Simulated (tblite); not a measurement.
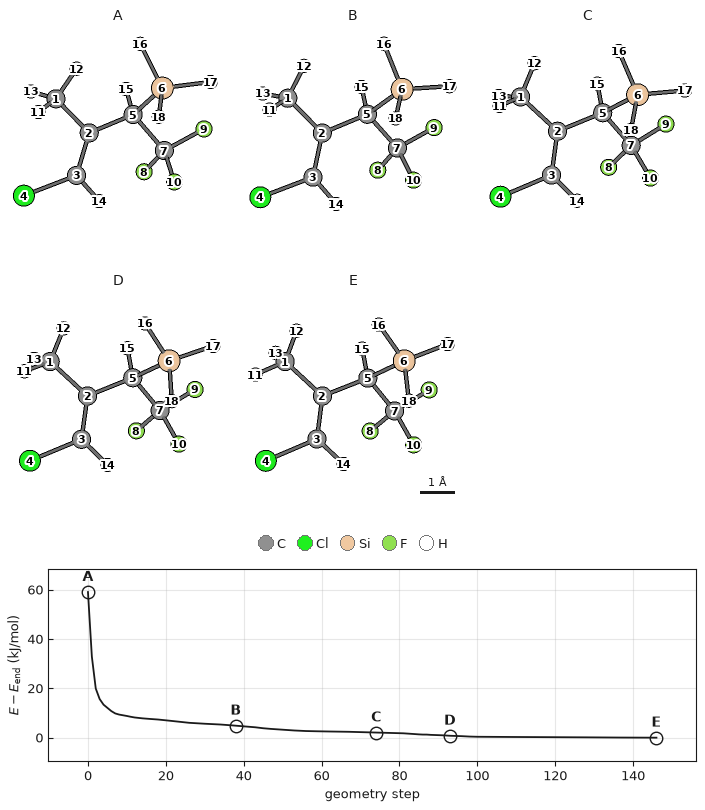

Frames of a relaxation of C5H8ClF3Si, marked on the history of the run. The picture is a ball-and-stick view, seen at a tilt.

The calculation used GFN2-xTB geometry optimisation, gas phase in tblite. 

Describe the path.

Over 146 geometry steps the energy falls by 59.1 kJ/mol. H11 moves most after the best rigid fit: 0.98 Å. Largest moves by element: H 0.98 Å, C 0.54 Å, Cl 0.52 Å, F 0.48 Å, Si 0.37 Å. Near-neighbour distances that change, for instance: C5–Si6 1.860 → 1.929 Å, C7–F10 1.391 → 1.346 Å, C3–Cl4 1.755 → 1.722 Å, C5–H15 1.120 → 1.093 Å. Bond angles that change, for instance: C1–C2–C3 117.1° → 123.6°, C5–C7–F10 108.8° → 113.9°, F8–C7–F9 111.0° → 105.9°. Groups turn about C2–C5 by about 35°, C1–C2 by about 30°. From step 0 to 38: H12 moves most (0.31 Å), energy −54.2 kJ/mol. From step 38 to 74: H14 moves most (0.44 Å), energy −2.78 kJ/mol. From step 74 to 93: H18 moves most (0.40 Å), energy −1.30 kJ/mol. From step 93 to 146: H atoms move most (0.27 Å), energy −0.77 kJ/mol.

```json
{"step": "0", "E − E(0), kJ/mol": "0.00"}
{"step": "1", "E − E(0), kJ/mol": "-26.17"}
{"step": "2", "E − E(0), kJ/mol": "-39.12"}
{"step": "3", "E − E(0), kJ/mol": "-43.39"}
{"step": "4", "E − E(0), kJ/mol": "-45.67"}
{"step": "5", "E − E(0), kJ/mol": "-46.99"}
{"step": "6", "E − E(0), kJ/mol": "-48.28"}
{"step": "7", "E − E(0), kJ/mol": "-49.23"}
{"step": "8", "E − E(0), kJ/mol": "-49.69"}
{"step": "9", "E − E(0), kJ/mol": "-49.97"}
{"step": "10", "E − E(0), kJ/mol": "-50.26"}
{"step": "17", "E − E(0), kJ/mol": "-51.57"}
{"step": "24", "E − E(0), kJ/mol": "-52.72"}
{"step": "31", "E − E(0), kJ/mol": "-53.48"}
{"step": "39", "E − E(0), kJ/mol": "-54.32"}
{"step": "46", "E − E(0), kJ/mol": "-55.38"}
{"step": "53", "E − E(0), kJ/mol": "-56.14"}
{"step": "60", "E − E(0), kJ/mol": "-56.51"}
{"step": "67", "E − E(0), kJ/mol": "-56.67"}
{"step": "74", "E − E(0), kJ/mol": "-56.98"}
{"step": "82", "E − E(0), kJ/mol": "-57.37"}
{"step": "89", "E − E(0), kJ/mol": "-57.96"}
{"step": "96", "E − E(0), kJ/mol": "-58.44"}
{"step": "103", "E − E(0), kJ/mol": "-58.73"}
{"step": "110", "E − E(0), kJ/mol": "-58.78"}
{"step": "117", "E − E(0), kJ/mol": "-58.81"}
{"step": "125", "E − E(0), kJ/mol": "-58.89"}
{"step": "132", "E − E(0), kJ/mol": "-58.98"}
{"step": "139", "E − E(0), kJ/mol": "-59.02"}
{"step": "146", "E − E(0), kJ/mol": "-59.06"}
```

Timing: the GFN2-xTB geometry optimisation behind this (18 atoms in its input) needed 2.3 s of wall time on one thread of Arm Neoverse N1, with a peak memory of 0.18 GiB. The host was shared, so the time is rough.
